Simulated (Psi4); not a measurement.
## Single-point calculation of BH5O

BH5O, computed with PBE/def2-TZVPP, RKS, dispersion D4 (Psi4 1.11).

The geometry was optimised with PBE0/def2-TZVP.

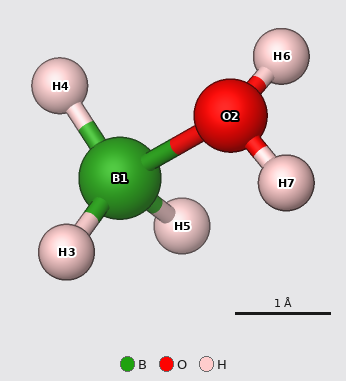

*The structure (ball-and-stick view, seen at a tilt; atoms are numbered from 1 in the order of the input).*

Bond lengths as drawn: B–H 1.20 to 1.21 Å, B–O 1.69 Å and H–O 0.96 Å.

### Input (job.py)
```python
import psi4

psi4.set_memory('3300 MB')
psi4.set_num_threads(2)
psi4.set_output_file('output.dat', False)

molecule = psi4.geometry("""
0 1
B     -0.305574    -0.521211    -0.322362
O      0.368157     0.591725     0.752872
H      0.295511    -1.528199    -0.049026
H     -1.467568    -0.501807    -0.007117
H     -0.058254    -0.051963    -1.410313
H     -0.031680     1.453386     0.589654
H      1.308928     0.670993     0.558879
symmetry c1
""")

options = {'reference': 'rks', 'scf_type': 'df', 'dft_radial_points': 99, 'dft_spherical_points': 590}
psi4.set_options(options)

energy_value, wavefunction = psi4.energy("pbe-d4/def2-TZVPP", molecule=molecule, return_wfn=True)
print('E =', round(energy_value, 9))
for k, v in sorted(psi4.core.scalar_variables().items()):
    print(f'{k:45s} {v:18.10f}')
```

Command:
```bash
python job.py
```

### What the program printed
```
Psi4 1.11 release

   => Loading Basis Set <=

    Name: DEF2-TZVPP
    Role: ORBITAL
    Keyword: BASIS

   => PBE-D4(BJ,EEQ)ATM: Empirical Dispersion <=

        a1 =       0.385750
        a2 =       4.806885
       alp =      16.000000
        s6 =       1.000000
        s8 =       0.959481
        s9 =       1.000000
        ga =       3.000000
        gc =       2.000000
        wf =       6.000000

         ---------------------------------------------------------
                                   SCF
                              RKS Reference
                        2 Threads,   3147 MiB Core
         ---------------------------------------------------------

  ==> Geometry <==

    Molecular point group: c1
    Full point group: C1

    Geometry (in Angstrom), charge = 0, multiplicity = 1:

       Center              X                  Y                   Z               Mass
    ------------   -----------------  -----------------  -----------------  -----------------
         B           -0.385833616397    -0.638837971851    -0.577414363334    11.009305360000
         O            0.287897383603     0.474098028149     0.497819636666    15.994914619570
         H            0.215251383603    -1.645825971851    -0.304078363334     1.007825032230
         H           -1.547827616397    -0.619433971851    -0.262169363334     1.007825032230
         H           -0.138513616397    -0.169589971851    -1.665365363334     1.007825032230
         H           -0.111939616397     1.335759028149     0.334601636666     1.007825032230
         H            1.228668383603     0.553366028149     0.303826636666     1.007825032230

  Running in c1 symmetry.

  Rotational constants: A =      2.90395  B =      0.60628  C =      0.58890 [cm^-1]
  Rotational constants: A =  87058.20351  B =  18175.69813  C =  17654.80658 [MHz]
  Nuclear repulsion =   38.207962933628792

  Charge       = 0
  Multiplicity = 1
  Electrons    = 18
  Nalpha       = 9
  Nbeta        = 9

  ==> Algorithm <==

  SCF Algorithm Type is DF.
  DIIS enabled.
  MOM disabled.
  Fractional occupation disabled.
  Guess Type is SAD.
  Energy threshold   = 1.00e-06
  Density threshold  = 1.00e-06
  Integral threshold = 1.00e-12

  ==> Primary Basis <==

  Basis Set: DEF2-TZVPP
    Blend: DEF2-TZVPP
    Number of shells: 52
    Number of basis functions: 132
    Number of Cartesian functions: 147
    Spherical Harmonics?: true
    Max angular momentum: 3

  ==> DFT Potential <==

   => LibXC <=

    Version 7.1.2

   => Composite Functional: PBE-D4BJEEQATM <=

    PBE GGA Exchange-Correlation Functional

    Deriv               =              1
    GGA                 =           TRUE
    Meta                =          FALSE

    Exchange Hybrid     =          FALSE
    MP2 Hybrid          =          FALSE

   => Exchange Functionals <=

    1.0000     XC_GGA_X_PBE

   => Correlation Functionals <=

    1.0000     XC_GGA_C_PBE

   => LibXC Density Thresholds  <==

    XC_GGA_C_PBE:  1.00E-12
    XC_GGA_X_PBE:  1.00E-15

   => Molecular Quadrature <=

    Radial Scheme          =       TREUTLER
    Pruning Scheme         =           NONE
    Nuclear Scheme         =       TREUTLER

    Blocking Scheme        =         OCTREE
    BS radius alpha        =              1
    Pruning alpha          =              1
    Radial Points          =             99
    Spherical Points       =            590
    Total Points           =         391818
    Total Blocks           =           2839
    Max Points             =            256
    Max Functions          =            132
    Weights Tolerance      =       1.00E-15

   => Loading Basis Set <=

    Name: (DEF2-TZVPP AUX)
    Role: JKFIT
    Keyword: DF_BASIS_SCF

  ==> Integral Setup <==

  DFHelper Memory: AOs need 0.036 GiB; user supplied 1.012 GiB.
  SCF_SUBTYPE=INCORE selected. In-core MEM_DF algorithm will be used.
  Using in-core AOs.

  ==> MemDFJK: Density-Fitted J/K Matrices <==

    J tasked:                   Yes
    K tasked:                    No
    wK tasked:                   No
    Memory [MiB]:              1036
    Algorithm:                 Core
    Schwarz Cutoff:           1E-12
    Mask sparsity (%):       0.0230
    Fitting Condition:        1E-10

   => Auxiliary Basis Set <=

  Basis Set: (DEF2-TZVPP AUX)
    Blend: DEF2-UNIVERSAL-JKFIT
    Number of shells: 80
    Number of basis functions: 242
    Number of Cartesian functions: 282
    Spherical Harmonics?: true
    Max angular momentum: 4

  Cached 100.0% of DFT collocation blocks in 1.293 [GiB].

  Minimum eigenvalue in the overlap matrix is 7.9708600435E-04.
  Reciprocal condition number of the overlap matrix is 1.0733989402E-04.
    Using symmetric orthogonalization.

  ==> Pre-Iterations <==

  SCF Guess: Superposition of Atomic Densities via on-the-fly atomic UHF (no occupation information).

   -------------------------
    Irrep   Nso     Nmo
   -------------------------
     A        132     132
   -------------------------
    Total     132     132
   -------------------------

  ==> Iterations <==

                           Total Energy        Delta E     RMS |[F,P]|

   @DF-RKS iter SAD:  -102.43243790359898   -1.02432e+02   0.00000e+00
   @DF-RKS iter   1:  -102.67664076983507   -2.44203e-01   5.77923e-03 DIIS/ADIIS
   @DF-RKS iter   2:  -102.27359884789104    4.03042e-01   9.33083e-03 DIIS/ADIIS
   @DF-RKS iter   3:  -102.94911991895478   -6.75521e-01   1.39651e-03 DIIS/ADIIS
   @DF-RKS iter   4:  -102.96246244565346   -1.33425e-02   4.99371e-04 DIIS/ADIIS
   @DF-RKS iter   5:  -102.96478178574664   -2.31934e-03   6.68120e-05 DIIS
   @DF-RKS iter   6:  -102.96482233326694   -4.05475e-05   1.07618e-05 DIIS
   @DF-RKS iter   7:  -102.96482318288616   -8.49619e-07   1.05242e-06 DIIS
   @DF-RKS iter   8:  -102.96482319277375   -9.88759e-09   2.68315e-07 DIIS
  Energy and wave function converged.

  ==> Post-Iterations <==

   Electrons on quadrature grid:
      Ntotal   =   17.9999998109 ; deviation = -1.891e-07

    Orbital Energies [Eh]
    ---------------------

    Doubly Occupied:

       1A    -18.851944     2A     -6.458308     3A     -1.027954
       4A     -0.575021     5A     -0.503212     6A     -0.400959
       7A     -0.344003     8A     -0.255159     9A     -0.246594

    Virtual:

      10A     -0.048489    11A      0.024062    12A      0.061138
      13A      0.081660    14A      0.102909    15A      0.119579
      16A      0.148124    17A      0.150737    18A      0.190828
      19A      0.227569    20A      0.285610    21A      0.286488
      22A      0.330783    23A      0.386692    24A      0.395641
      25A      0.445837    26A      0.446367    27A      0.450846
      28A      0.452118    29A      0.512122    30A      0.580168
      31A      0.633033    32A      0.655468    33A      0.679722
      34A      0.710722    35A      0.749523    36A      0.768576
      37A      0.787445    38A      0.800397    39A      0.841411
      40A      0.871651    41A      0.942989    42A      1.018993
      43A      1.096881    44A      1.099779    45A      1.137285
      46A      1.180525    47A      1.268273    48A      1.277542
      49A      1.327005    50A      1.379524    51A      1.394068
      52A      1.441053    53A      1.548510    54A      1.615893
      55A      1.708608    56A      1.717570    57A      1.766762
      58A      1.866959    59A      1.886558    60A      1.974816
      61A      2.027464    62A      2.034237    63A      2.081169
      64A      2.086571    65A      2.095556    66A      2.137931
      67A      2.254658    68A      2.281717    69A      2.298090
      70A      2.382137    71A      2.390031    72A      2.652255
      73A      2.905658    74A      2.923423    75A      3.053068
      76A      3.110696    77A      3.127715    78A      3.132860
      79A      3.177947    80A      3.230457    81A      3.231975
      82A      3.249619    83A      3.253081    84A      3.322428
      85A      3.352285    86A      3.434210    87A      3.522147
      88A      3.654358    89A      3.698606    90A      3.726706
      91A      3.757414    92A      3.823603    93A      3.827059
      94A      3.880997    95A      3.892412    96A      3.907741
      97A      3.941437    98A      3.960099    99A      4.016105
     100A      4.055560   101A      4.129952   102A      4.159359
     103A      4.184335   104A      4.201488   105A      4.326330
     106A      4.417145   107A      4.503004   108A      4.545637
     109A      4.545907   110A      4.586771   111A      4.614820
     112A      4.718210   113A      4.728312   114A      4.870381
     115A      4.873607   116A      4.887023   117A      4.893738
     118A      5.038955   119A      5.503200   120A      5.971190
     121A      6.307434   122A      6.346188   123A      6.467404
     124A      6.469088   125A      6.619346   126A      6.625238
     127A      6.920527   128A      7.162150   129A      7.295255
     130A      7.548095   131A     15.415555   132A     43.273651

    Final Occupation by Irrep:
              A
    DOCC [     9 ]
    NA   [     9 ]
    NB   [     9 ]

  @DF-RKS Final Energy:  -102.96482319277375

   => Energetics <=

    Nuclear Repulsion Energy =             38.2079629336287923
    One-Electron Energy =                -214.7593299778774849
    Two-Electron Energy =                  87.9414383362187948
    DFT Exchange-Correlation Energy =     -14.3528842503979099
    Empirical Dispersion Energy =          -0.0020102343459245
    VV10 Nonlocal Energy =                  0.0000000000000000
    Total Energy =                       -102.9648231927737498

Computation Completed

Properties will be evaluated at   0.000000,   0.000000,   0.000000 [a0]

Properties computed using the SCF density matrix

 Multipole Moments:

 ------------------------------------------------------------------------------------
     Multipole            Electronic (a.u.)      Nuclear  (a.u.)        Total (a.u.)
 ------------------------------------------------------------------------------------

 L = 1.  Multiply by 2.5417464519 to convert [e a0] to [Debye]
 Dipole X            :          0.8054642            0.0371329            0.8425971
 Dipole Y            :          1.3219678            0.0999089            1.4218766
 Dipole Z            :          1.5158384           -0.9405158            0.5753226
 Magnitude           :                                                    1.7500569

 ------------------------------------------------------------------------------------

	total time  =         25 seconds =       0.42 minutes
```

### Standard output
```
E = -102.964823193
CURRENT ENERGY                                   -102.9648231928
CURRENT REFERENCE ENERGY                         -102.9648231928
DD SOLVATION ENERGY                                 0.0000000000
DFT FUNCTIONAL TOTAL ENERGY                      -102.9628129584
DFT TOTAL ENERGY                                 -102.9648231928
DFT VV10 ENERGY                                     0.0000000000
DFT XC ENERGY                                     -14.3528842504
DISPERSION CORRECTION ENERGY                       -0.0020102343
GRID ELECTRONS ALPHA                                8.9999999054
GRID ELECTRONS BETA                                 8.9999999054
GRID ELECTRONS TOTAL                               17.9999998109
NUCLEAR REPULSION ENERGY                           38.2079629336
ONE-ELECTRON ENERGY                              -214.7593299779
PBE-D4(BJ,EEQ)ATM DISPERSION CORRECTION ENERGY      -0.0020102343
PCM POLARIZATION ENERGY                             0.0000000000
PE ENERGY                                           0.0000000000
SCF ITERATION ENERGY                             -102.9648231928
SCF ITERATIONS                                      8.0000000000
SCF TOTAL ENERGY                                 -102.9648231928
TWO-ELECTRON ENERGY                                87.9414383362
XC GRID RADIAL POINTS                              99.0000000000
XC GRID SPHERICAL POINTS                          590.0000000000
XC GRID TOTAL POINTS                           391818.0000000000
```

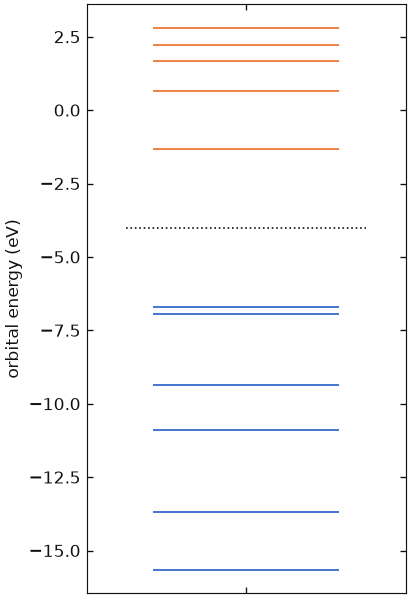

*Orbital energies near the frontier; the dotted line parts filled from empty levels, and levels within 0.02 eV of each other stand side by side.*

Highest filled −6.71 eV, lowest empty −1.32 eV, 5.39 eV apart.

### Summary

| quantity | value |
| --- | --- |
| outcome | converged |
| total energy | −102.964823 hartree |
| dispersion energy | −0.002010 hartree |
| basis functions | 132 |
| HOMO | −6.71 eV |
| LUMO | −1.32 eV |
| dipole moment | 4.45 D |
| hardware | 2 threads of Intel Xeon @ 2.50GHz (Skylake/Cascade Lake), 189 GiB of memory available, shared host |
| wall time | 28 s (CPU time 60 s) |
| peak memory | 1.6 GiB |
